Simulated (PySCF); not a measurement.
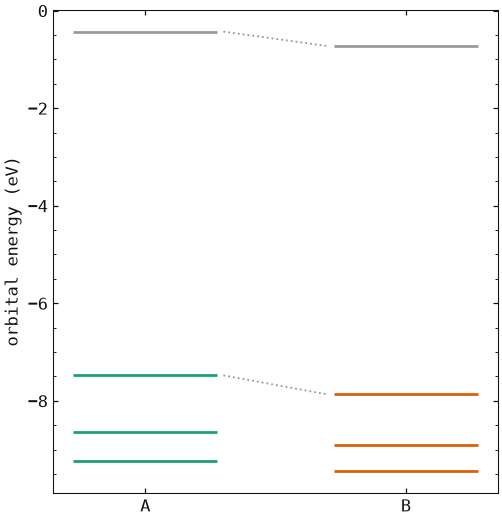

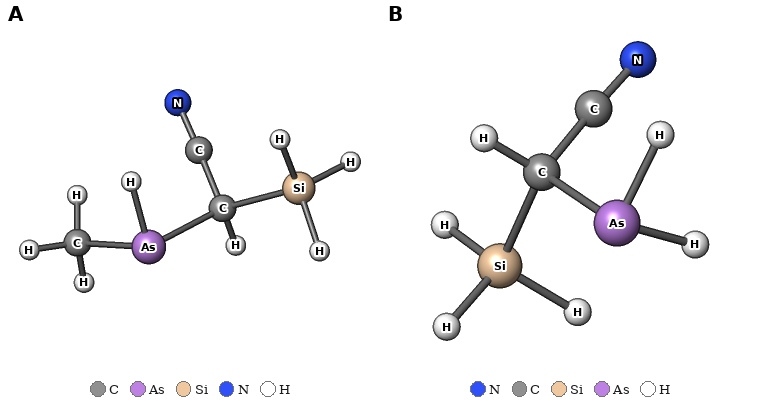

Related molecules: A is C₃H₈AsNSi, SMILES C[AsH][C@H]([SiH3])C#N; B is C₂H₆AsNSi, SMILES N#C[C@@H]([SiH3])[AsH2]. Frontier orbital energies, PBE0/def2-SVPD with PySCF, at a GFN2-xTB geometry (no frequency check); drawn are at most three filled levels and, in grey, the LUMO with any level within 0.03 eV of it; dotted lines join the HOMOs and the LUMOs.

What does the change do to the frontier levels?

From A to B the HOMO falls by 0.39 eV and the LUMO falls by 0.30 eV, so the separation goes from 7.05 to 7.14 eV.

Limits of at least one run: one conformer of a flexible molecule; the tight-binding geometry is rougher than a DFT one and adds to the error.

Timing: of two timed runs behind this (TDDFT PBE0/def2-SVPD; inputs of 11 to 14 atoms), the shorter needed 15 s of wall time and the longer 24 s, on one thread of Intel Xeon 6975P-C. The hosts were shared with other jobs, which can slow a run.
